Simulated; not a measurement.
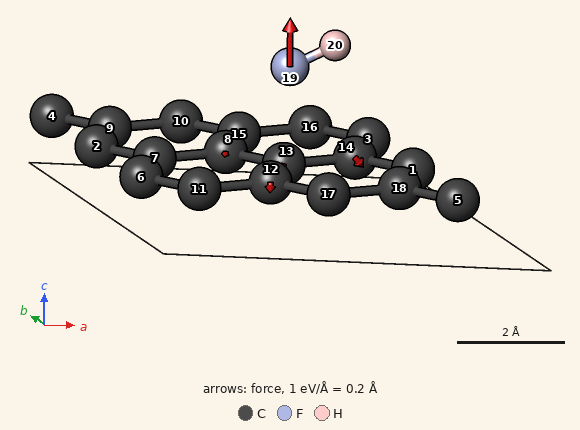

Starting geometry of a slab of composition HC$_{18}$F with the computed forces as red arrows. The picture is a ball-and-stick view of the cell of the calculation, outlined in the plane, without the vacuum (origin shifted), seen slightly off an axis.

It is HF on graphene monolayer, set down by a guess. The run was meant to prepare an end point of a later path (dissociation) calculation, from a guessed geometry; whether the relaxed structure still is that end point isn't judged here.

Level of theory: DFT PBE-D3(BJ), scalar-relativistic, plane waves, PAW. Set-up: plane-wave cutoff 420 eV; k-point mesh 2 × 2 × 1; occupations gaussian; smearing width 0.02 eV; no spin polarisation; atoms relaxed in a fixed cell; force threshold 0.03 eV/Å; at most 60 steps.

What follows when this structure is relaxed?

Answer. It isn't relaxed: the largest force vector, on F19, is 4.83 eV/Å. The final displacements follow the starting forces only in part (cosine between the two patterns 0.58). The largest move relative to the structure's centre is that of F19, 1.67 Å at 46° to the normal (+c side). Largest moves by element: F 1.67 Å, H 0.47 Å, C 0.11 Å. The cell doesn't change. Some distances before and after: C10–C17 1.424 → 1.436 Å, C10–C15 1.424 → 1.414 Å. The energy falls by 1.677 eV per cell of the calculation in 21 accepted moves (26 points after the start). The largest force component goes from 4.8 to 0.014 eV/Å. The line search rejected the trial steps at points 8, 12, 16, 20 of the run, counted from 0. 1 step only repeated the SCF at the same geometry.

Limits of the set-up: the periodic images lie only 7.4 Å apart, so the values are limited by the cell's size.

Timing: the PBE-D3(BJ) relaxation behind this (20 atoms in its input) took 4.1 min on one thread of Arm Neoverse V1, with a peak memory of 0.71 GiB. Command: `dft run input.yaml --threads 1 --pin off --max-ram 3072MiB --backend cpu --events-out ev --progress --plain --runs-dir out`. The host was shared, so the time is rough. The program was a development build.
